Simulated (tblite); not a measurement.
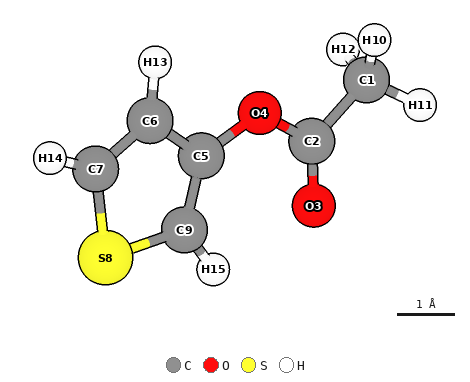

Fig. 1: The structure as given in the input (ball-and-stick view, seen at a tilt; atoms are numbered from 1 in the order of the input).

## C6H6O2S: molecular dynamics

The run: molecular dynamics of C6H6O2S. Method and program: GFN2-xTB Langevin dynamics, gas phase (tblite 0.8.0).

It belongs to a series of runs on one base structure; here: H on C replaced by OCOCH3.

## Input file
```
{"job": {"kind": "md", "xc": "GFN2-xTB", "basis": "xTB", "temperature": 300, "steps": 2000, "every": 50}, "charge": 0, "multiplicity": 1}
C      2.787151    -0.762593    -0.212524
C      1.361833    -0.616201    -0.676293
O      0.948993    -0.938974    -1.756836
O      0.623461    -0.055786     0.294527
C     -0.716818     0.227316     0.145232
C     -1.411073     0.799987     1.246734
C     -2.714937     1.027105     0.962478
S     -3.118822     0.552952    -0.639325
C     -1.510972     0.034884    -0.944529
H      2.820341    -0.949236     0.856450
H      3.267729    -1.566856    -0.761016
H      3.315908     0.166231    -0.419561
H     -0.935305     1.018842     2.184121
H     -3.469622     1.446013     1.596660
H     -1.252280    -0.375693    -1.898032
```

The first line tells a small driver script what to run in tblite; the rest is the geometry in Å.

Run on 1 CPU thread, shared host.

Command:
```bash
OMP_NUM_THREADS=1 python <driver script> task.json out
```

## The program's output
```
t/fs     T/K      E/eV
    0.0   239.3   -742.24445
   25.0   162.6   -741.95530
   50.0   218.4   -741.91291
   75.0   256.4   -741.94883
  100.0   257.7   -741.83322
  125.0   208.8   -741.74848
  150.0   189.6   -741.69148
  175.0   253.2   -741.68197
  200.0   247.6   -741.70303
  225.0   312.6   -741.94670
  250.0   274.8   -741.89402
  275.0   177.4   -741.64804
  300.0   252.6   -741.70187
  325.0   375.1   -741.88019
  350.0   389.8   -741.84300
  375.0   319.8   -741.80430
  400.0   393.4   -741.76497
  425.0   324.9   -741.74934
  450.0   276.1   -741.78289
  475.0   274.6   -741.68415
  500.0   349.2   -741.64744
  525.0   316.1   -741.69179
  550.0   370.5   -741.73766
  575.0   354.5   -741.75564
  600.0   264.9   -741.65565
  625.0   346.2   -741.85386
  650.0   364.3   -741.87068
  675.0   292.8   -741.76375
  700.0   297.0   -741.65098
  725.0   308.1   -741.61253
  750.0   358.3   -741.68101
  775.0   282.9   -741.72853
  800.0   401.9   -741.75574
  825.0   292.3   -741.54990
  850.0   420.9   -741.67461
  875.0   403.1   -741.72264
  900.0   416.7   -741.72700
  925.0   425.6   -741.66944
  950.0   324.9   -741.42734
  975.0   359.2   -741.58738
 1000.0   492.7   -741.74525
```

## Trajectory as extended XYZ (Å, eV, eV/Å), 7 of the 41 frames kept, from step=0 to step=40
```
15
Properties=species:S:1:pos:R:3:forces:R:3 step=0 time_fs=0.0 energy=-742.24445 temperature=239.3
C     2.7872   -0.7626   -0.2125    0.0005   0.0030   0.0017
C     1.3618   -0.6162   -0.6763   -0.0001   0.0023   0.0037
O     0.9490   -0.9390   -1.7568    0.0014  -0.0032  -0.0041
O     0.6235   -0.0558    0.2945   -0.0026  -0.0013   0.0015
C    -0.7168    0.2273    0.1452    0.0008  -0.0007  -0.0013
C    -1.4111    0.8000    1.2467    0.0043   0.0014   0.0010
C    -2.7149    1.0271    0.9625   -0.0007   0.0035   0.0000
S    -3.1188    0.5530   -0.6393   -0.0045  -0.0047   0.0014
C    -1.5110    0.0349   -0.9445   -0.0001   0.0012  -0.0050
H     2.8203   -0.9492    0.8564   -0.0015  -0.0048   0.0040
H     3.2677   -1.5669   -0.7610   -0.0028  -0.0011  -0.0029
H     3.3159    0.1662   -0.4196    0.0020   0.0046  -0.0032
H    -0.9353    1.0188    2.1841   -0.0003  -0.0014   0.0034
H    -3.4696    1.4460    1.5967    0.0004   0.0015  -0.0002
H    -1.2523   -0.3757   -1.8980    0.0031  -0.0003  -0.0002
15
Properties=species:S:1:pos:R:3:forces:R:3 step=7 time_fs=175.0 energy=-741.68197 temperature=253.2
C     2.5144   -1.0352   -0.3686   -2.3066   0.1326   0.9709
C     1.1361   -0.5425   -0.7886   -0.3587   0.9381   1.4494
O     0.7287   -0.2885   -1.8640    0.0506  -0.3222  -2.6470
O     0.3491   -0.1817    0.2601    0.6683  -0.9701   1.4557
C    -0.9806    0.1544    0.2422   -0.1921   1.0063  -0.4391
C    -1.4737    1.0579    1.2379   -0.0824  -0.6774  -0.1346
C    -2.7948    1.2526    1.0069   -1.0771   1.0182   1.5951
S    -3.4767    0.5022   -0.3779    0.2963   0.1651   0.5291
C    -1.9513   -0.1464   -0.6819    1.8552  -1.6439  -0.8013
H     2.4704   -1.2114    0.6991    0.3310   0.3893   0.2341
H     2.6935   -1.9645   -0.8078    0.2673  -1.4180  -0.9723
H     3.2321   -0.3482   -0.6965    0.9727   0.9650  -0.1596
H    -0.8937    1.4132    2.0939   -0.4248  -0.1387  -0.6079
H    -3.4774    1.7611    1.7058    0.4717  -0.1136  -0.6755
H    -1.7381   -0.8888   -1.4618   -0.4714   0.6693   0.2031
15
Properties=species:S:1:pos:R:3:forces:R:3 step=13 time_fs=325.0 energy=-741.88019 temperature=375.1
C     2.3208   -1.0763   -0.8224   -0.7252  -0.5800   0.8963
C     0.9428   -0.5131   -1.1098   -0.3934   0.1443   0.2111
O     0.3712   -0.5281   -2.1686    0.5265  -0.0144  -0.0308
O     0.3349   -0.1269    0.0237    0.8106   0.0918   0.3923
C    -0.9926    0.1820    0.1265    1.2411   0.2229   0.8401
C    -1.4264    0.8523    1.3099    2.2258   0.0822  -0.4639
C    -2.7279    0.9993    1.3430   -1.6247  -0.2585  -0.5755
S    -3.5095    0.3154   -0.0365   -0.0213  -0.0421   0.0089
C    -1.9810   -0.1714   -0.6834   -1.5146  -0.3394  -0.9190
H     3.1716   -0.4650   -0.5527   -0.4094   0.6404  -0.0464
H     2.1857   -1.7894    0.0249    0.1082   0.3789  -0.6000
H     2.5506   -1.5987   -1.7133    0.5346  -0.7045  -0.7780
H    -0.7389    1.3171    1.9825    0.1982  -0.1798   0.3251
H    -3.2552    1.4308    2.1267   -0.9780   0.5864   0.7916
H    -1.9490   -0.6797   -1.6232    0.0215  -0.0281  -0.0521
15
Properties=species:S:1:pos:R:3:forces:R:3 step=20 time_fs=500.0 energy=-741.64744 temperature=349.2
C     2.4234   -0.2841   -0.7312   -0.6323  -0.5912  -0.7268
C     0.8869   -0.2272   -1.0162    0.1233  -1.5713   0.1930
O     0.3575   -0.3898   -2.0960    0.7024   0.7623   1.1368
O     0.2109   -0.2553    0.1748    1.8190   0.5796  -0.6422
C    -1.0843    0.0293    0.3610   -1.9136  -0.0476  -1.7048
C    -1.5272    0.2765    1.6841   -1.4666  -0.4342  -1.6371
C    -2.8708    0.4292    1.6838   -1.8275  -0.3262   1.2501
S    -3.6501    0.3432    0.1402    1.2713  -0.1292   0.2580
C    -2.1103    0.0167   -0.6082    0.5757   0.6378   2.1181
H     2.8501    0.5493   -1.3125    0.0382  -0.3331   0.5061
H     2.6833   -0.2495    0.3595   -0.4337   0.0510  -1.2449
H     2.8104   -1.2460   -1.2104   -0.4878   1.2241   0.7471
H    -0.9282    0.2286    2.5245    0.9302   0.0357   1.1757
H    -3.5701    0.3863    2.5551    0.9550   0.4607  -0.8444
H    -2.0809    0.0743   -1.6592    0.3463  -0.3184  -0.5846
15
Properties=species:S:1:pos:R:3:forces:R:3 step=27 time_fs=675.0 energy=-741.76375 temperature=292.8
C     2.3042    0.1097   -0.9245    0.9878  -1.5501  -0.6139
C     0.8240    0.0584   -1.0088   -0.4304  -0.0334  -0.7094
O     0.2385   -0.6516   -1.7945   -0.0437   0.6941   0.7436
O     0.2408    0.8502   -0.0556   -0.1581  -0.8463  -1.2499
C    -1.1353    0.6898    0.0562    0.8390  -0.0328   0.8756
C    -1.6323    0.3834    1.3241   -0.1309  -0.3155   2.8528
C    -3.0100    0.2714    1.4010    1.4860   0.1583  -0.1522
S    -3.6633    0.4883   -0.1765    0.2577   0.1008  -0.1460
C    -2.0950    0.7651   -0.8722   -1.1213  -0.2811  -0.2053
H     2.6633    0.9935   -0.4598    0.2372   0.6678   0.3608
H     2.5050   -0.7732   -0.2472    0.3122   0.8117  -0.7547
H     2.8288   -0.0433   -1.9396   -0.9900   0.0767   1.5821
H    -0.8884    0.2574    2.1921   -1.4817   0.2315  -1.2787
H    -3.6333    0.0980    2.2719    0.2901   0.0197  -0.5019
H    -1.9795    0.8042   -1.9152   -0.0540   0.2987  -0.8027
15
Properties=species:S:1:pos:R:3:forces:R:3 step=33 time_fs=825.0 energy=-741.54990 temperature=292.3
C     2.3502    0.0024   -0.3139    1.6004  -0.9046   0.1119
C     0.9811   -0.3659   -0.7589    0.6520   1.0531   0.7118
O     0.6719   -1.1853   -1.5461   -0.9157  -0.9318  -0.8297
O     0.2210    0.4789   -0.0474   -0.0622   0.4655   0.8717
C    -1.1291    0.4728    0.0961   -0.3702  -0.4672   0.4036
C    -1.8180    0.3424    1.3375    0.5043   0.2592   0.1522
C    -3.1769    0.2688    1.1677    0.4398  -0.5438   3.0563
S    -3.6246    0.3667   -0.4230   -0.2516   0.1697  -1.5699
C    -1.9745    0.5406   -0.9270   -2.0280  -0.3611  -0.8919
H     2.5901   -0.5820    0.6099    0.1647  -0.0440  -1.0887
H     3.1062   -0.0378   -1.1244   -0.4014  -0.5825   0.6712
H     2.3453    0.9904    0.0445   -0.1109   1.4465   0.2989
H    -1.1861    0.4089    2.2141   -0.6930  -0.3036   0.2090
H    -3.9237    0.0357    1.9830    1.0071   0.5641  -1.1799
H    -1.8382    0.5154   -1.9647    0.4646   0.1805  -0.9267
15
Properties=species:S:1:pos:R:3:forces:R:3 step=40 time_fs=1000.0 energy=-741.74525 temperature=492.7
C     2.6763    0.2637   -0.2915    1.4323  -0.2427  -0.5490
C     1.2831   -0.1946   -0.4883   -1.3417  -0.0090   1.0676
O     0.9207   -1.2670   -0.8717    0.3747  -0.5202  -0.6670
O     0.3565    0.6772    0.0103    0.1829   0.0039  -0.1728
C    -1.0094    0.4078   -0.0970    1.2283  -0.0188   0.8309
C    -1.8496    0.6348    1.0217    0.3528   0.2816  -0.0756
C    -3.1358    0.6157    0.6530   -1.5168   0.5337   0.9909
S    -3.3883    0.1779   -0.9553    0.2557  -0.3077  -0.8267
C    -1.6730    0.0471   -1.2147   -1.2871   0.4444   1.0716
H     3.3512   -0.6273   -0.5243   -0.7458   1.3053   0.3064
H     2.9169    1.1162   -0.9590   -0.1596  -0.6084   0.1628
H     2.8707    0.6428    0.7188   -0.2544  -0.3357  -0.1870
H    -1.6072    0.7420    2.0524    0.6363   0.3770   0.1564
H    -3.9502    0.9494    1.3009    0.2074  -0.5234  -0.4622
H    -1.3097   -0.4382   -2.0434    0.6351  -0.3800  -1.6462
```

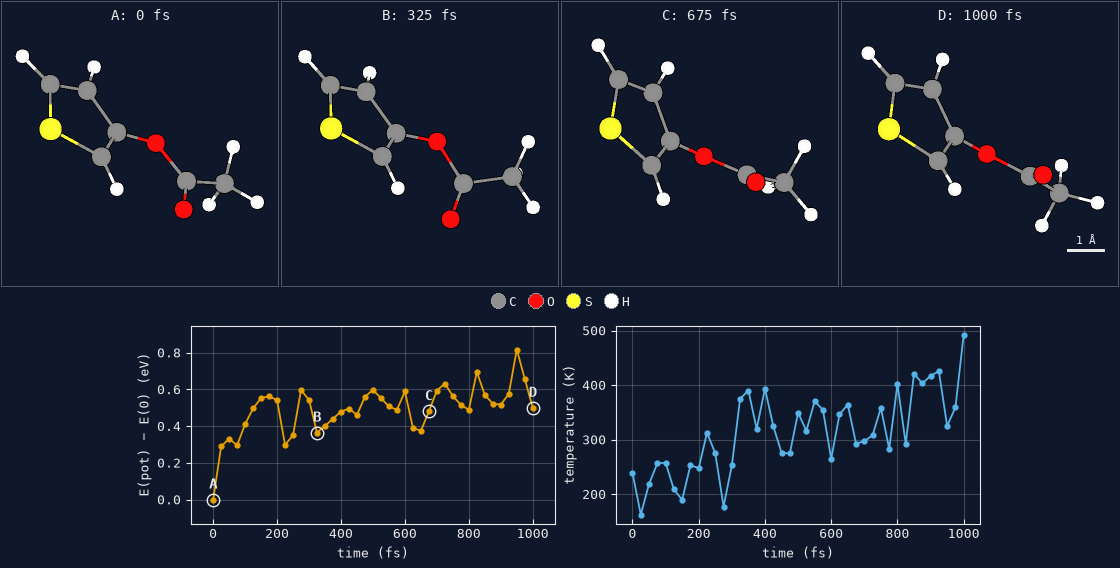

Fig. 2: Frames of the molecular dynamics (ball-and-stick, seen at a tilt) above the curves, on which the letters mark them. The trajectory kept here has 41 frames over 1000 fs. The temperature starts at 239 K, ranges from 163 to 493 K and averages 354 K over the second half. The potential energy ends 0.499 eV above its first value. After an unweighted best fit of the last frame on the first, the root-mean-square displacement is 0.78 Å, and H11 has moved furthest (1.64 Å).

## Summary

```csv
quantity,value
outcome,finished
mean temperature over the second half,354 K
trajectory,"41 frames kept, 1000 fs"
wall time,42 s
peak memory,0.18 GiB
```

Hardware used: one thread of Intel Xeon at 2.5 GHz. The machine was shared with other jobs.
